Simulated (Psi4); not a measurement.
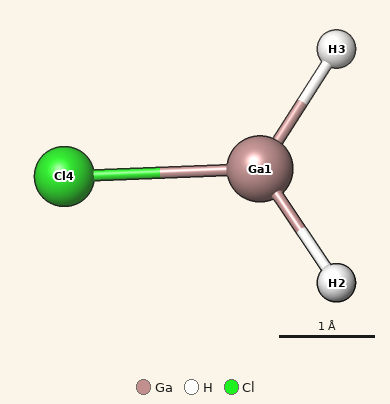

**Figure 1.** The structure as given in the input (ball-and-stick view, seen at a tilt; atoms are numbered from 1 in the order of the input). Sticks mark near contacts. Bond lengths as drawn: Cl–Ga 2.07 Å and Ga–H 1.56 Å.

## Single-point calculation, with input and output: GaH2Cl

System: GaH2Cl.
Method: PW86PBE/cc-pVTZ, RKS, dispersion D4, ZORA (Psi4 1.11).

The geometry comes from this level: GFN2-xTB.

Output
```
Psi4 1.11 release

Relativistic analytic gradients are not implemented yet, re-routing to finite differences.

   => Loading Basis Set <=

    Name: CC-PVTZ
    Role: ORBITAL
    Keyword: BASIS

   => PW86PBE-D4(BJ,EEQ)ATM: Empirical Dispersion <=

        a1 =       0.405104
        a2 =       4.667377
       alp =      16.000000
        s6 =       1.000000
        s8 =       1.213629
        s9 =       1.000000
        ga =       3.000000
        gc =       2.000000
        wf =       6.000000

         ---------------------------------------------------------
                                   SCF
                              RKS Reference
                        1 Threads,   1525 MiB Core
         ---------------------------------------------------------

  ==> Geometry <==

    Molecular point group: c1
    Full point group: C1

    Geometry (in Bohr), charge = 0, multiplicity = 1:

       Center              X                  Y                   Z               Mass
    ------------   -----------------  -----------------  -----------------  -----------------
         GA           0.647998821353     1.082443753788    -0.005334608597    68.925573500000
         H            3.603832841353     1.094764773788     0.018702711403     1.007825032230
         H           -0.737416088647     3.693402753788    -0.041182708597     1.007825032230
         CL          -1.359854078647    -2.271555556212     0.011162701403    34.968852682000

  Running in c1 symmetry.

  Rotational constants: A =      4.66605  B =      0.16248  C =      0.15701 [cm^-1]
  Rotational constants: A = 139884.56517  B =   4871.05081  C =   4707.13914 [MHz]
  Nuclear repulsion =  161.654819634505344

  Charge       = 0
  Multiplicity = 1
  Electrons    = 50
  Nalpha       = 25
  Nbeta        = 25

  ==> Algorithm <==

  SCF Algorithm Type is DF.
  DIIS enabled.
  MOM disabled.
  Fractional occupation disabled.
  Guess Type is SAD.
  Energy threshold   = 1.00e-06
  Density threshold  = 1.00e-06
  Integral threshold = 1.00e-12

  ==> Primary Basis <==

  Basis Set: CC-PVTZ
    Blend: CC-PVTZ
    Number of shells: 39
    Number of basis functions: 105
    Number of Cartesian functions: 118
    Spherical Harmonics?: true
    Max angular momentum: 3

  ==> DFT Potential <==

   => LibXC <=

    Version 7.1.2

   => Composite Functional: PW86PBE-D4BJEEQATM <=

    PW86PBE GGA Exchange-Correlation Functional

    Deriv               =              1
    GGA                 =           TRUE
    Meta                =          FALSE

    Exchange Hybrid     =          FALSE
    MP2 Hybrid          =          FALSE

   => Exchange Functionals <=

    1.0000    XC_GGA_X_PW86

   => Correlation Functionals <=

    1.0000     XC_GGA_C_PBE

   => LibXC Density Thresholds  <==

    XC_GGA_C_PBE:  1.00E-12
    XC_GGA_X_PW86:  1.00E-15

   => Molecular Quadrature <=

    Radial Scheme          =       TREUTLER
    Pruning Scheme         =           NONE
    Nuclear Scheme         =          BECKE

    Blocking Scheme        =         OCTREE
    BS radius alpha        =              1
    Pruning alpha          =              1
    Radial Points          =             75
    Spherical Points       =            302
    Total Points           =          86407
    Total Blocks           =            710
    Max Points             =            256
    Max Functions          =            105
    Weights Tolerance      =       1.00E-15

   => Loading Basis Set <=

    Name: (CC-PVTZ AUX)
    Role: JKFIT
    Keyword: DF_BASIS_SCF

  ==> Integral Setup <==

  DFHelper Memory: AOs need 0.035 GiB; user supplied 0.890 GiB.
  SCF_SUBTYPE=INCORE selected. In-core MEM_DF algorithm will be used.
  Using in-core AOs.

  ==> MemDFJK: Density-Fitted J/K Matrices <==

    J tasked:                   Yes
    K tasked:                    No
    wK tasked:                   No
    Memory [MiB]:               911
    Algorithm:                 Core
    Schwarz Cutoff:           1E-12
    Mask sparsity (%):       0.0000
    Fitting Condition:        1E-10

   => Auxiliary Basis Set <=

  Basis Set: (CC-PVTZ AUX)
    Blend: CC-PVTZ-JKFIT
    Number of shells: 108
    Number of basis functions: 388
    Number of Cartesian functions: 484
    Spherical Harmonics?: true
    Max angular momentum: 4

  Cached 100.0% of DFT collocation blocks in 0.228 [GiB].

 OEINTS: Using relativistic (ZORA) kinetic integrals.

        ____  ____  ___  ___
       /_  / / __ \/ _ \/ _ |
        / /_/ /_/ / , _/ __ |
       /___/\____/_/|_/_/ |_|
      ========================

  ==> ZORA Details <==
    Total number of grid points: 957373
    Total number of batches: 6513
    Using 1 thread(s)

  Minimum eigenvalue in the overlap matrix is 2.6225333692E-03.
  Reciprocal condition number of the overlap matrix is 5.9796875379E-04.
    Using symmetric orthogonalization.

  ==> Pre-Iterations <==

  SCF Guess: Superposition of Atomic Densities via on-the-fly atomic UHF (no occupation information).

   -------------------------
    Irrep   Nso     Nmo
   -------------------------
     A        105     105
   -------------------------
    Total     105     105
   -------------------------

  ==> Iterations <==

                           Total Energy        Delta E     RMS |[F,P]|

   @DF-RKS iter SAD: -2412.84623408133939   -2.41285e+03   0.00000e+00
   @DF-RKS iter   1: -2414.17520270574323   -1.32897e+00   2.16549e-02 DIIS/ADIIS
   @DF-RKS iter   2: -2360.90463469870974    5.32706e+01   8.29298e-02 DIIS/ADIIS
   @DF-RKS iter   3: -2415.08411913909185   -5.41795e+01   1.87058e-02 DIIS/ADIIS
   @DF-RKS iter   4: -2415.94084781963602   -8.56729e-01   1.14042e-03 DIIS/ADIIS
   @DF-RKS iter   5: -2415.94315538138699   -2.30756e-03   7.33724e-04 DIIS/ADIIS
   @DF-RKS iter   6: -2415.94561927243694   -2.46389e-03   2.50755e-04 DIIS/ADIIS
   @DF-RKS iter   7: -2415.94610073580998   -4.81463e-04   3.20591e-05 DIIS
   @DF-RKS iter   8: -2415.94610713387192   -6.39806e-06   7.21756e-06 DIIS
   @DF-RKS iter   9: -2415.94610735628521   -2.22413e-07   8.11777e-07 DIIS
  Energy and wave function converged.

  ==> Post-Iterations <==

   Electrons on quadrature grid:
      Ntotal   =   50.0000125377 ; deviation = 1.254e-05

    Orbital Energies [Eh]
    ---------------------

    Doubly Occupied:

       1A   -380.890886     2A   -101.568023     3A    -46.645743
       4A    -40.755784     5A    -40.751553     6A    -40.750889
       7A     -9.253980     8A     -7.008737     9A     -7.004637
      10A     -7.002655    11A     -5.486332    12A     -3.695436
      13A     -3.685120    14A     -3.682012    15A     -0.782286
      16A     -0.748732    17A     -0.748395    18A     -0.745237
      19A     -0.743409    20A     -0.717319    21A     -0.435410
      22A     -0.324788    23A     -0.313001    24A     -0.301478
      25A     -0.261956

    Virtual:

      26A     -0.095107    27A     -0.038311    28A      0.026378
      29A      0.050069    30A      0.071912    31A      0.118708
      32A      0.140087    33A      0.141033    34A      0.147015
      35A      0.190718    36A      0.198659    37A      0.243111
      38A      0.245062    39A      0.334762    40A      0.335005
      41A      0.394462    42A      0.403242    43A      0.409715
      44A      0.452859    45A      0.482631    46A      0.484972
      47A      0.522373    48A      0.527226    49A      0.663261
      50A      0.696068    51A      0.801512    52A      0.807706
      53A      0.850162    54A      0.866512    55A      0.886984
      56A      0.908425    57A      0.944346    58A      0.952185
      59A      0.981856    60A      1.008546    61A      1.045350
      62A      1.093675    63A      1.105894    64A      1.145697
      65A      1.314163    66A      1.383251    67A      1.554969
      68A      1.726510    69A      1.814382    70A      1.838510
      71A      1.846714    72A      1.860562    73A      1.909308
      74A      1.947909    75A      1.948892    76A      2.005591
      77A      2.007826    78A      2.012198    79A      2.069669
      80A      2.132391    81A      2.172010    82A      2.195963
      83A      2.394974    84A      2.427482    85A      2.436173
      86A      2.583284    87A      2.687322    88A      2.979654
      89A      3.142627    90A      3.212423    91A      3.256224
      92A      3.287867    93A      3.370913    94A      3.388782
      95A      3.448514    96A      3.608843    97A      3.694268
      98A      3.738915    99A      3.808079   100A      3.853138
     101A      3.911843   102A      4.110167   103A      4.328863
     104A      4.509229   105A      4.786629

    Final Occupation by Irrep:
              A
    DOCC [    25 ]
    NA   [    25 ]
    NB   [    25 ]

  @DF-RKS Final Energy: -2415.94610735628521

   => Energetics <=

    Nuclear Repulsion Energy =            161.6548196345053441
    One-Electron Energy =               -3672.4664843760956501
    Two-Electron Energy =                1199.1816908271810007
    DFT Exchange-Correlation Energy =    -104.3135504654528205
    Empirical Dispersion Energy =          -0.0025829764225794
    VV10 Nonlocal Energy =                  0.0000000000000000
    Total Energy =                      -2415.9461073562852107

Computation Completed

Properties will be evaluated at   0.000000,   0.000000,   0.000000 [a0]

Properties computed using the SCF density matrix

 Multipole Moments:

 ------------------------------------------------------------------------------------
     Multipole            Electronic (a.u.)      Nuclear  (a.u.)        Total (a.u.)
 ------------------------------------------------------------------------------------

 L = 1.  Multiply by 2.5417464519 to convert [e a0] to [Debye]
 Dipole X            :          0.3713540           -0.1631391            0.2082149
 Dipole Y            :          0.6203337           -0.2725206            0.3478131
 Dipole Z            :         -0.0038245            0.0019131           -0.0019115
 Magnitude           :                                                    0.4053777

 ------------------------------------------------------------------------------------

	total time  =         15 seconds =       0.25 minutes

    Psi4 run time: 0:00:15.27
```

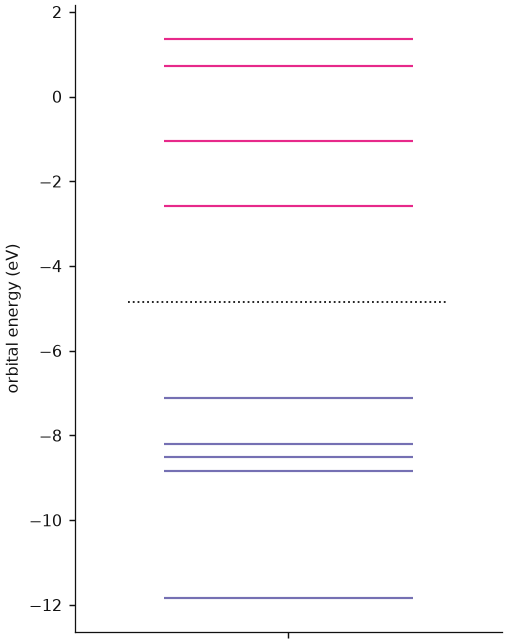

**Figure 2.** Orbital energies near the frontier; the dotted line parts filled from empty levels, and levels within 0.02 eV of each other stand side by side. Highest filled −7.13 eV, lowest empty −2.59 eV, 4.54 eV apart.

This output came from the following input.

Input file (input.json)
```
{
 "schema_name": "qcschema_input",
 "schema_version": 1,
 "molecule": {
  "schema_name": "qcschema_molecule",
  "schema_version": 2,
  "symbols": ["Ga", "H", "H", "Cl"],
  "geometry": [0.10935845, 0.18267982, -0.00117163, 3.06519247, 0.19500084, 0.02286569, -1.27605646, 2.79363882, -0.03701973, -1.89849445, -3.17131949, 0.01532568],
  "molecular_charge": 0,
  "molecular_multiplicity": 1,
  "fix_symmetry": "c1"
 },
 "driver": "energy",
 "model": {
  "method": "pw86pbe-d4",
  "basis": "cc-pVTZ"
 },
 "keywords": {
  "reference": "rks",
  "dft_nuclear_scheme": "becke",
  "relativistic": "zora"
 }
}
```

Launch command:
```bash
psi4 --qcschema input.json -n 1 --memory 1600MB
```

Key numbers

```csv
quantity,value
outcome,converged
total energy,−2415.946107 hartree
dispersion energy,−0.002583 hartree
basis functions,105
HOMO,−7.13 eV
LUMO,−2.59 eV
dipole moment,1.03 D
hardware,"1 thread of INTEL XEON PLATINUM @ 2.30GHz (Emerald Rapids), 24 GiB of memory available, shared host"
wall time,16 s
peak memory,0.97 GiB
```

Remarks

Settings chosen away from the usual ones: dft_nuclear_scheme set to becke.
